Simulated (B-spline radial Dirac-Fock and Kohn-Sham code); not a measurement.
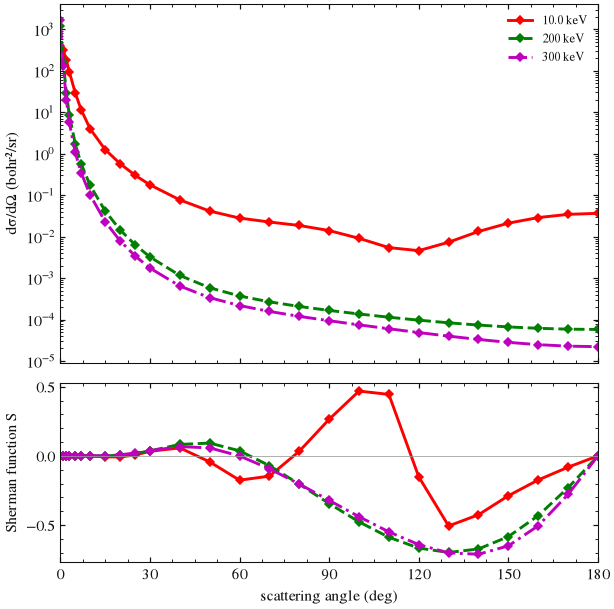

Differential cross section for elastic electron scattering and the Sherman function against angle at 10.0 keV, 200 keV and 300 keV, computed at the marked angles. The figure is for the hassium atom. Method: Dirac partial waves in the static Dirac–Fock field with Furness–McCarthy exchange, no polarisation or absorption (computed with a radial B-spline solver).

What does this calculation give for the integrated and first transport cross sections at 10.0 keV, and for the share scattered backwards?

Answer. 4.01 and 0.235 bohr²; 1.8 % goes into the backward hemisphere.

Where are the minima at 10.0 keV?

Answer. Near 120° (0.0046 bohr²/sr), to the spacing of the grid.

By what factor does the cross section at 10.0 keV drop from 0° to 180°?

Answer. From 386 to 0.036 bohr²/sr, a factor of 11000.

How polarised can the scattered electrons become at 10.0 keV?

Answer. The Sherman function reaches −0.51 near 130° on this grid. Near a deep minimum it can peak far higher between the marked angles.
